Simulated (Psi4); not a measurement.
# doublet [C2Cl2O2]+: levels of theory compared

Aim: a comparison of 3 runs (UHF/STO-3G, UHF/3-21G, UB3LYP/6-31G*) of doublet [C2Cl2O2]+. 

The calculation is run with Psi4 1.11.

**1. The structure to begin with**

The species is [C2Cl2O2]+ (6 atoms), meant as a doublet with charge +1. SMILES of the parent species: `O=C(Cl)C(=O)Cl`. Geometry: relaxed at PBE0-D4/def2-TZVP. This is one conformer, not always the lowest. That shape belongs to the parent species and isn't relaxed for this state.

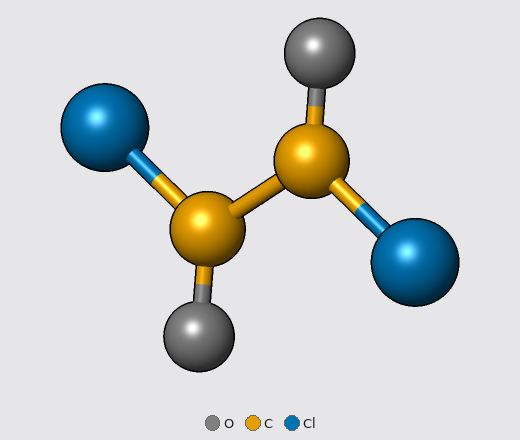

Viewed from a chosen angle; oxygen grey, carbon amber, chlorine blue.

**2. Energy and gradient at UHF/STO-3G (run 1)**

File c2cl2o2.inp:

```
memory 2.2 GB

molecule m {
  1 2
  O     -1.26142998     0.10994427    -3.02626411
  C     -0.69290588    -0.74583711    -1.05218061
  Cl    -1.30733143    -3.84211557    -0.14176725
  C      0.69509796     0.74513791     1.05121685
  O      1.27985481    -0.11587801     3.01827057
  Cl     1.28673342     3.84874851     0.15070566
  units bohr
  symmetry c1
}

set globals {
  reference uhf
  puream true
  e_convergence 1e-09
  d_convergence 1e-08
  scf_type pk
  maxiter 100
}

energy_value, wavefunction = gradient('hf/STO-3G', return_wfn=True)
oeprop(wavefunction, 'DIPOLE', 'QUADRUPOLE', 'MAYER_INDICES')
```

The run is started by

```console
$ psi4 -n 1 c2cl2o2.inp c2cl2o2.out
```

c2cl2o2.out:

```text
[...]
  Running in c1 symmetry.
[...]
  Nuclear repulsion =  328.320572333126904
[...]
  Multiplicity = 2
[...]
  Nalpha       = 31
  Nbeta        = 30
[...]
    Number of basis functions: 38
[...]
   @UHF iter   1: -1130.78542017100904   -1.33714e+00   2.15545e-02 DIIS/ADIIS
[...]
   @UHF iter  28: -1131.25585883519011   -6.82121e-13   6.13941e-09 DIIS
[...]
   @S^2 Observed:                1.052899699E+00
[...]
  @UHF Final Energy: -1131.25585883519011
   => Energetics <=
    Nuclear Repulsion Energy =            328.3205723331269041
    One-Electron Energy =               -2198.8698160754156561
    Two-Electron Energy =                 739.2933849070986980
    Total Energy =                      -1131.2558588351901108
  UHF NO Occupations:
  HONO-2 :   29  A 1.9522555
  HONO-1 :   30  A 1.9254647
[...]
  -Total Gradient:
     Atom            X                  Y                   Z
    ------   -----------------  -----------------  -----------------
       1        0.016416274549    -0.039882576601     0.068442798883
       2        0.018435571749     0.059263215200    -0.001781633402
       3        0.005493241333     0.032290165254    -0.011693390141
       4       -0.018130200388    -0.059363759741     0.001648127800
       5       -0.017013094573     0.040073652051    -0.068183517439
       6       -0.005201792676    -0.032380696141     0.011567614299
[...]
```

It took 4.5 s on 1 thread of AMD EPYC 7R43 (Zen 3), shared host; peak memory 0.18 GiB.

**3. The energy at UHF/3-21G (run 2)**

File job.json:

```json
{
 "schema_name": "qcschema_input",
 "schema_version": 1,
 "molecule": {
  "schema_name": "qcschema_molecule",
  "schema_version": 2,
  "symbols": ["O", "C", "Cl", "C", "O", "Cl"],
  "geometry": [-1.26142998, 0.10994427, -3.02626411, -0.69290588, -0.74583711, -1.05218061, -1.30733143, -3.84211557, -0.14176725, 0.69509796, 0.74513791, 1.05121685, 1.27985481, -0.11587801, 3.01827057, 1.28673342, 3.84874851, 0.15070566],
  "molecular_charge": 1,
  "molecular_multiplicity": 2,
  "fix_symmetry": "c1"
 },
 "driver": "energy",
 "model": {
  "method": "scf",
  "basis": "3-21G"
 },
 "keywords": {
  "reference": "uhf",
  "puream": true,
  "e_convergence": 1e-09,
  "d_convergence": 1e-08,
  "scf_type": "pk",
  "maxiter": 100
 }
}
```

The run is started by

```console
$ psi4 --qcschema job.json -n 1 --memory 2200MB
```

stdout:

```text
[...]
  Running in c1 symmetry.
[...]
  Nuclear repulsion =  328.320572333126904
[...]
  Multiplicity = 2
[...]
  Nalpha       = 31
  Nbeta        = 30
[...]
    Number of basis functions: 62
[...]
   @UHF iter   1: -1138.00826026415939    2.27985e-01   1.15561e-02 ADIIS/DIIS
[...]
   @UHF iter  32: -1138.31513780102819   -2.95586e-12   7.77096e-09 DIIS
[...]
   @S^2 Observed:                9.220248703E-01
[...]
  @UHF Final Energy: -1138.31513780102819
   => Energetics <=
    Nuclear Repulsion Energy =            328.3205723331269041
    One-Electron Energy =               -2208.1088118845441386
    Two-Electron Energy =                 741.4731017503891053
    Total Energy =                      -1138.3151378010281860
  UHF NO Occupations:
  HONO-2 :   29  A 1.9799275
  HONO-1 :   30  A 1.9657098
[...]
 Multipole Moments:
 ------------------------------------------------------------------------------------
     Multipole            Electronic (a.u.)      Nuclear  (a.u.)        Total (a.u.)
 ------------------------------------------------------------------------------------
 L = 1.  Multiply by 2.5417464519 to convert [e a0] to [Debye]
 Dipole X            :         -0.0075351            0.0069692           -0.0005659
 Dipole Y            :          0.0024325           -0.0022437            0.0001888
 Dipole Z            :          0.0032681           -0.0030252            0.0002429
 Magnitude           :                                                    0.0006441
[...]
```

The result, in JSON:

```text
{
 "driver": "energy",
 "model": {
  "method": "scf",
  "basis": "3-21G"
 },
 "success": true,
 "return_result": -1138.3151378010282,
 "properties": {
  "calcinfo_nbasis": 62,
  "calcinfo_nmo": 62,
  "calcinfo_nalpha": 31,
  "calcinfo_nbeta": 30,
  "calcinfo_natom": 6,
  "nuclear_repulsion_energy": 328.3205723331269,
  "return_energy": -1138.3151378010282,
  "scf_one_electron_energy": -2208.108811884544,
  "scf_two_electron_energy": 741.4731017503891,
  "scf_dipole_moment": [-0.0005658687779058202, 0.00018879531881577094, 0.00024291821648866896],
  "scf_total_energy": -1138.3151378010282,
  "scf_iterations": 32
 }
}
```

It took 4.2 s on 1 thread of AMD EPYC 7R43 (Zen 3), shared host; peak memory 0.2 GiB.

**4. A single-point energy at UB3LYP/6-31G(d) (Cartesian functions) (run 3)**

File c2cl2o2.json:

```json
{
  "schema_name": "qcschema_input",
  "schema_version": 1,
  "molecule": {
    "schema_name": "qcschema_molecule",
    "schema_version": 2,
    "symbols": ["O", "C", "Cl", "C", "O", "Cl"],
    "geometry": [-1.26142998, 0.10994427, -3.02626411, -0.69290588, -0.74583711, -1.05218061, -1.30733143, -3.84211557, -0.14176725, 0.69509796, 0.74513791, 1.05121685, 1.27985481, -0.11587801, 3.01827057, 1.28673342, 3.84874851, 0.15070566],
    "molecular_charge": 1,
    "molecular_multiplicity": 2,
    "fix_symmetry": "c1",
    "fix_com": true,
    "fix_orientation": true
  },
  "driver": "energy",
  "model": {
    "method": "b3lyp",
    "basis": "6-31G*"
  },
  "keywords": {
    "reference": "uks",
    "puream": false,
    "e_convergence": 1e-09,
    "d_convergence": 1e-08,
    "scf_type": "pk",
    "dft_radial_points": 99,
    "dft_spherical_points": 590,
    "maxiter": 100,
    "scf_properties": ["MULLIKEN_CHARGES", "MAYER_INDICES", "WIBERG_LOWDIN_INDICES"]
  }
}
```

The run is started by

```console
$ psi4 --qcschema c2cl2o2.json -n 1 --memory 2200MB
```

stdout:

```text
[...]
  Running in c1 symmetry.
[...]
  Nuclear repulsion =  328.320572333126961
[...]
  Multiplicity = 2
[...]
  Nalpha       = 31
  Nbeta        = 30
[...]
    Number of basis functions: 98
[...]
   @UKS iter   1: -1146.36763170375502    4.50798e-01   7.76756e-03 ADIIS/DIIS
[...]
   @UKS iter  18: -1146.63282555195588   -3.18323e-12   3.35018e-09 DIIS
[...]
   @S^2 Observed:                7.587849464E-01
[...]
  @UKS Final Energy: -1146.63282555195588
   => Energetics <=
    Nuclear Repulsion Energy =            328.3205723331269610
    One-Electron Energy =               -2216.9549384580523110
    Two-Electron Energy =                 809.7711095140650741
    DFT Exchange-Correlation Energy =     -67.7695689410960398
    Empirical Dispersion Energy =           0.0000000000000000
    VV10 Nonlocal Energy =                  0.0000000000000000
    Total Energy =                      -1146.6328255519561026
[...]
 Multipole Moments:
 ------------------------------------------------------------------------------------
     Multipole            Electronic (a.u.)      Nuclear  (a.u.)        Total (a.u.)
 ------------------------------------------------------------------------------------
 L = 1.  Multiply by 2.5417464519 to convert [e a0] to [Debye]
 Dipole X            :          0.1849411           -0.1896151           -0.0046740
 Dipole Y            :         -0.0595961            0.0610949            0.0014988
 Dipole Z            :         -0.0801963            0.0822221            0.0020258
 Magnitude           :                                                    0.0053100
[...]
```

The result, in JSON:

```text
{
 "driver": "energy",
 "model": {
  "method": "b3lyp",
  "basis": "6-31G*"
 },
 "success": true,
 "return_result": -1146.6328255519559,
 "properties": {
  "calcinfo_nbasis": 98,
  "calcinfo_nmo": 98,
  "calcinfo_nalpha": 31,
  "calcinfo_nbeta": 30,
  "calcinfo_natom": 6,
  "nuclear_repulsion_energy": 328.32057233312696,
  "return_energy": -1146.6328255519559,
  "scf_one_electron_energy": -2216.9549384580523,
  "scf_two_electron_energy": 809.7711095140651,
  "scf_xc_energy": -67.76956894109604,
  "scf_dipole_moment": [-0.004673962668682252, 0.0014987790595606398, 0.0020257877626200516],
  "scf_total_energy": -1146.6328255519559,
  "scf_iterations": 18
 }
}
```

Run time: 53 s. Hardware: 1 thread of AMD EPYC 7R43 (Zen 3), shared host; peak memory 1.1 GiB.

**5. All runs side by side**

| run | level | task | Cartesian functions | energy (Eh) | HOMO energy (eV) | LUMO energy (eV) | ⟨S²⟩ | wall time |
| --- | --- | --- | --- | --- | --- | --- | --- | --- |
| 1 | UHF/STO-3G | gradient | no | -1131.255859 | -16.70 | -8.26 | 1.053 | 4.5 s |
| 2 | UHF/3-21G | energy | no | -1138.315138 | -18.23 | -10.00 | 0.922 | 4.2 s |
| 3 | UB3LYP/6-31G* (Cartesian functions) | energy | yes | -1146.632826 | -15.47 | -13.31 | 0.759 | 53 s |

**6. What came out**

```
                                 quantity           value
                      run 3: total energy  -1146.63283 Eh
run 3: HOMO energy (highest over α and β)       -15.47 eV
 run 3: LUMO energy (lowest over α and β)       -13.31 eV
                              run 3: ⟨S²⟩           0.759
```

**Reading.** In run 1 the basis is minimal, so the values are rough. Spin contamination of the reference: run 1 ⟨S²⟩ = 1.05, run 2 ⟨S²⟩ = 0.92. All runs together took 62 s, the longest 53 s.
